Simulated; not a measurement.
# Si on the W(110) surface

Si atoms on one face of a W(110) slab of four planes, one for every nine atoms of the outermost plane. The atoms were relaxed with PBE. Deeper planes are drawn paler.

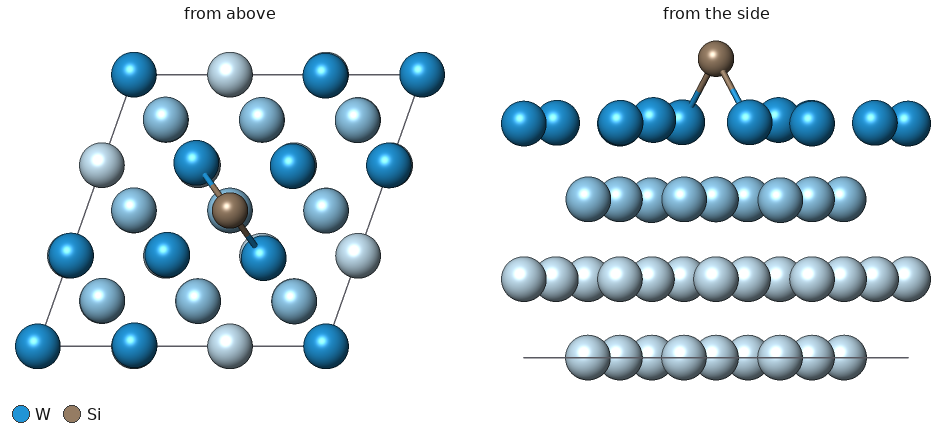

Each Si sits on a bridge between two atoms, 1.81 Å above the outermost plane of W, with Si–W distances of 2.46 Å. Whether another site would be lower in energy isn't told by this run.

The run (relaxation of atoms, PBE, SiW36, 37 atoms, k-mesh 4×4×1, cutoff 420 eV) took 21 min on 4 threads of Arm Neoverse V1, shared host.
